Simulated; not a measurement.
# Layer-resolved density of states of NO/Cr(100)

The density of states of NO/Cr(100), projected onto the atoms of each layer (PBE, 5 × 5 k-points in the plane). Symbols along the top name the layers, the dashed line is the Fermi level. The brightest or darkest 1 % of values share one colour.

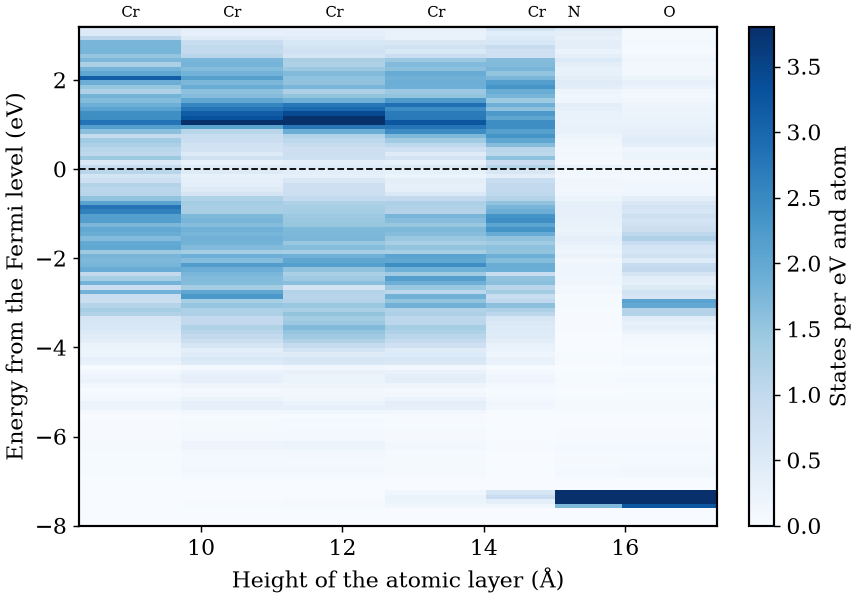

Within 1 eV of the Fermi level the Cr layers at 9.0 and 14.7 Å have the most states, 1.38 per eV and atom, and the N layer at 15.3 Å (one atom a cell, where full layers have four) the fewest, 0.19. There is one NO to 33.2 Å² of surface. NO sits on the upper face alone, in hollows; whether it would rather sit elsewhere isn't told here. The lower face is bare. Only some of the empty bands were computed, so the map stops below the last of them and may lack states near its top.

Run time: 5.5 min on 8 threads of Arm Neoverse V2, shared host (relaxation of atoms and DOS, PBE, spin-polarised, Cr20NO, 22 atoms, k-mesh 5×5×1, cutoff 420 eV).
